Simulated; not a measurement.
## Electronic structure of CH₄F₂OSi (SMILES CO[SiH](F)F) in real space

| atom | x (Å) | y (Å) | z (Å) |
| --- | --- | --- | --- |
| C | 1.5068 | 2.5499 | 0.8207 |
| F | 0.5340 | -0.3172 | 2.1587 |
| F | -1.2307 | 0.6961 | 0.6029 |
| O | 1.3346 | 1.2905 | 0.1899 |
| Si | 0.2796 | 0.1295 | 0.6295 |
| H | 0.5790 | 3.1457 | 0.7808 |
| H | 1.8085 | 2.4297 | 1.8751 |
| H | 2.2986 | 3.0954 | 0.2880 |
| H | 0.4198 | -1.0154 | -0.2756 |

Geometry: r2SCAN-D4/def2-SVP.

Method: isolated molecule in a Gaussian basis; Kohn-Sham density functional theory, functional PBE0.

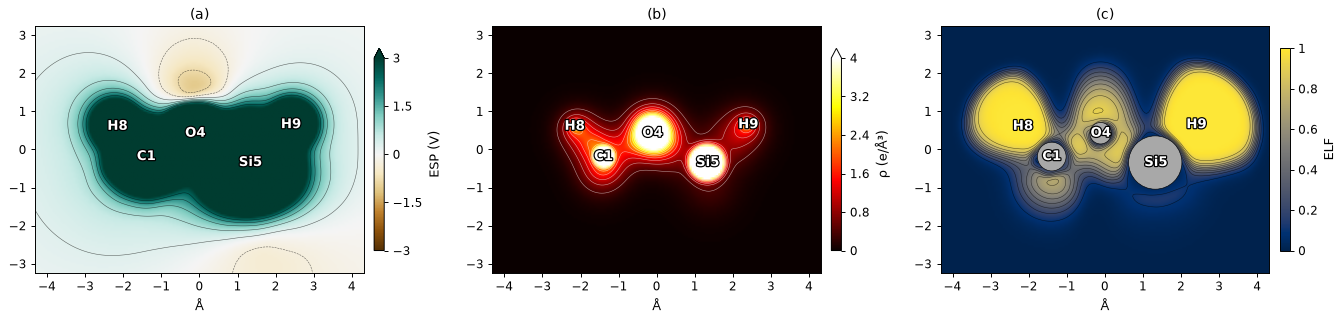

Figure 1. (a) electrostatic potential; (b) electron density; (c) ELF on the plane of atoms O4, C1 and H8. Grey discs cover the atomic cores in the ELF map.

Read the bonding off the picture.

Atoms in the plane: C, O, Si and H. C–O (1.42 Å): ρ at the midpoint is about 2 e/Å³, with its minimum of 1.7 e/Å³ about 0.5 Å from C; the ELF peaks at about 0.85 between the atoms; a polar covalent bond. Si–O (1.63 Å): ρ is about 1.2 e/Å³ halfway; the ELF peaks at about 0.85 between the atoms: a polar covalent bond. C–H (1.10 Å): ρ is about 2 e/Å³ halfway; the ELF climbs to about 1 towards the hydrogen, as it does in any bond to H: a covalent bond by its length. Si–H (1.47 Å): the density is about 0.89 e/Å³ at the midpoint; the ELF climbs to about 1 towards the hydrogen. The ELF also peaks beside O4, away from the bonds: lone-pair regions. In this plane, outside the dense part of the molecule, the potential is most negative (−1.1 V) near O4.

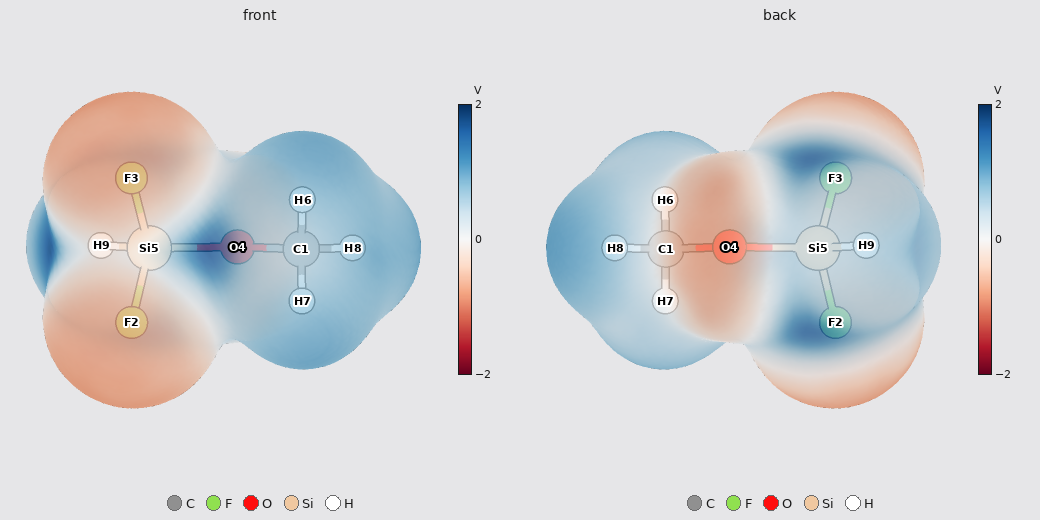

Figure 2. The electrostatic potential painted on the density surface at 0.002 e/bohr³, seen from the front and from behind; red is negative and blue positive.

Describe the electrostatic potential map.

The most negative region (about −0.8 V) lies over F2, F3 and O4, the most positive (about +1.6 V) over Si5.

How polar is the molecule by this calculation?

Its dipole moment is 1.43 D.

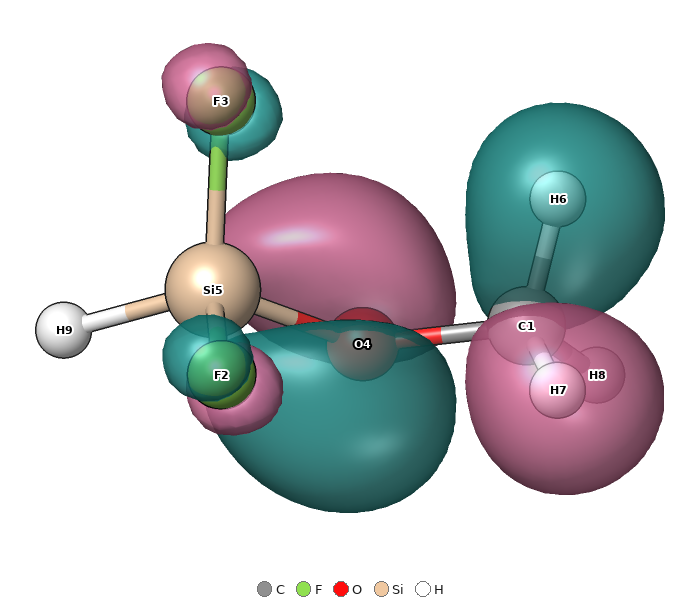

Figure 3. The HOMO at ±0.1 Å⁻³ᐟ² (teal and pink are the two phases), seen at a tilt.

Where does this orbital lie, and at what energy?

By Hirshfeld shares it lies mainly on O4 (about 55 %), C1 (about 15 %), H7 (about 10 %) and H6 (about 10 %). Its energy is −9.13 eV.

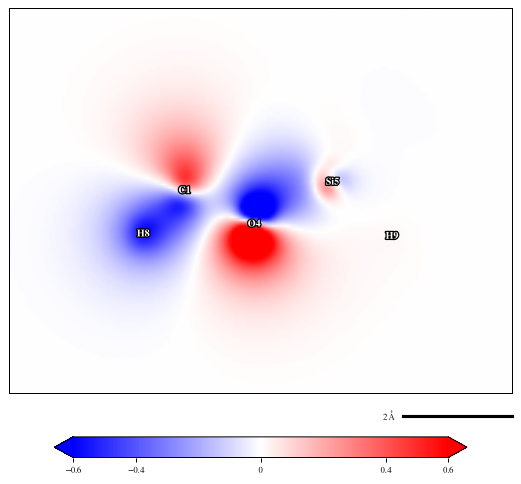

Figure 4. The HOMO−1 on the plane of atoms O4, Si5 and H9 (values in Å⁻³ᐟ²; the overall sign is arbitrary).

Describe this orbital and give its energy.

Its weight (Hirshfeld) is mainly on O4 (about 50 %), C1 (about 20 %), H8 (about 10 %) and Si5 (about 5 %). Its energy is −9.66 eV.

The run behind this (9 atoms in its input) took 29 s (wall time) on one thread of AMD EPYC (Zen 3). Launch command: `dft run input.yaml --threads 1 --pin off --max-ram 2610MiB --events-out events.jsonl --progress --plain --runs-dir runs`. The host was shared with other jobs. The program was a development build.
